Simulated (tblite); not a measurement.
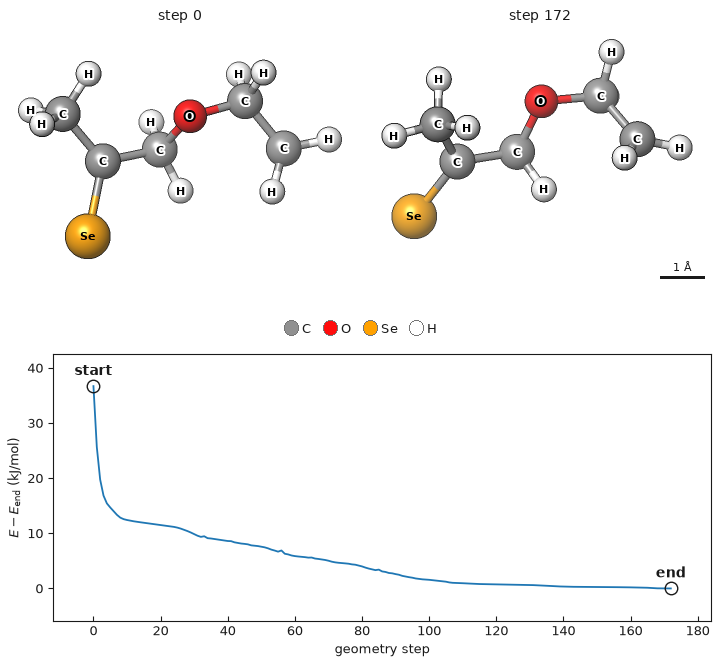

First and last geometry of a relaxation of C5H9OSe (multiplicity 2), with the history of the run. The picture is a ball-and-stick view, seen face on.

The calculation used GFN2-xTB geometry optimisation, gas phase in tblite. 

Read the history and describe the run.

Answer. It converged. The energy falls by 36.7 kJ/mol in 172 geometry steps. The largest move after the best rigid fit is that of an H atom, 1.75 Å. By element the largest moves are H 1.75 Å, Se 1.54 Å, O 0.67 Å, C 0.59 Å. Among the contacts that change: C–H 1.115 → 1.091 Å, C–C 1.449 → 1.472 Å, C–H 1.125 → 1.104 Å, C–Se 1.789 → 1.769 Å. Among the angles between lasting bonds that change: H–C–H 114.0° → 106.0°, O–C–C 105.3° → 111.9°, C–C–Se 113.8° → 119.9°. Among other motions, groups turn about C–C by about 75°, C–C by about 35°, C–C by about 25°.

| step | E − E(0), kJ/mol |
| --- | --- |
| 0 | 0.00 |
| 1 | -11.04 |
| 2 | -16.95 |
| 3 | -19.86 |
| 4 | -21.27 |
| 5 | -22.01 |
| 6 | -22.68 |
| 7 | -23.35 |
| 8 | -23.86 |
| 9 | -24.13 |
| 10 | -24.28 |
| 19 | -25.09 |
| 27 | -26.05 |
| 36 | -27.73 |
| 44 | -28.55 |
| 53 | -29.65 |
| 61 | -30.90 |
| 70 | -31.67 |
| 78 | -32.39 |
| 87 | -33.70 |
| 95 | -34.75 |
| 104 | -35.39 |
| 112 | -35.81 |
| 121 | -35.97 |
| 129 | -36.06 |
| 138 | -36.31 |
| 146 | -36.42 |
| 155 | -36.46 |
| 163 | -36.53 |
| 172 | -36.70 |

Run time: the GFN2-xTB geometry optimisation behind this (16 atoms in its input) took 0.87 s of wall time on one thread of Arm Neoverse V2, with a peak memory of 0.18 GiB. The host was shared with other jobs, which can slow a run.
